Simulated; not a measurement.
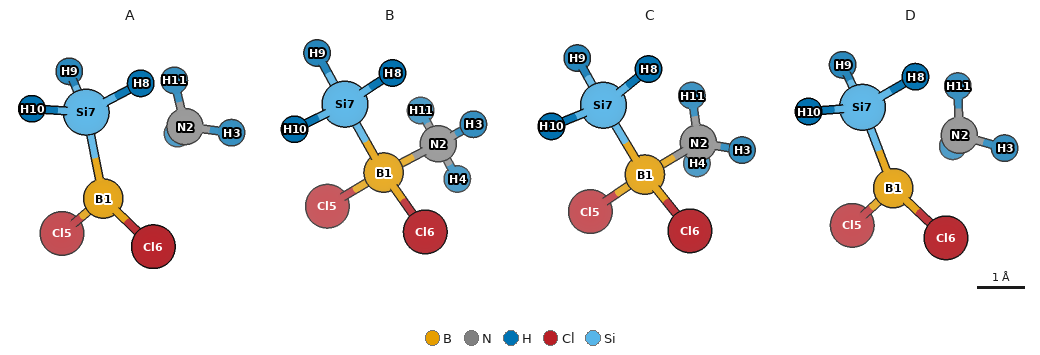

4 geometries from one relaxation of BSiNH$_{6}$Cl$_{2}$, in shuffled order. A ball-and-stick model, seen from a free direction.

The run was meant to prepare an end point of a later path (reaction) calculation, from a guessed geometry; whether the relaxed structure still is that end point isn't judged here.

These are results of an electronic-structure code, RKS PBE-D4/6-31G*, not measurements. Set-up: no spin polarisation; force threshold 0.03 eV/Å; at most 50 steps.

**Put them in the order of the run, from the start to the converged end.**

A, D, C, B. They are steps 0, 3, 7, 12, at +23.4 kcal/mol, +15.0 kcal/mol, +2.36 kcal/mol relative to the last. The largest move after the best rigid fit is that of H4, 1.15 Å. By element the largest moves are H 1.15 Å, B 0.83 Å, Cl 0.67 Å, N 0.40 Å, Si 0.24 Å. Some distances before and after: B1–N2 2.734 → 1.639 Å, B1–Cl6 1.774 → 1.859 Å, B1–Cl5 1.778 → 1.860 Å, B1–Si7 1.971 → 2.043 Å. New bonds form, among them: B1–N2 (2.73 → 1.64 Å). Among the angles between lasting bonds that change: Cl5–B1–Si7 120.9° → 112.5°, Cl5–B1–Cl6 117.7° → 113.7°, H8–Si7–H9 108.2° → 105.8°. Over 12 geometry steps the energy falls by 23.4 kcal/mol. The largest force component goes from 0.69 to 0.027 eV/Å. Cost: 16 s on 2 threads of Intel(R) Xeon(R) 6975P-C (Granite Rapids) (shared host), peak memory 0.17 GiB.

Limits of the set-up: the start holds two separate molecules, 2.3 Å apart at their closest, whose relative position is a soft coordinate.
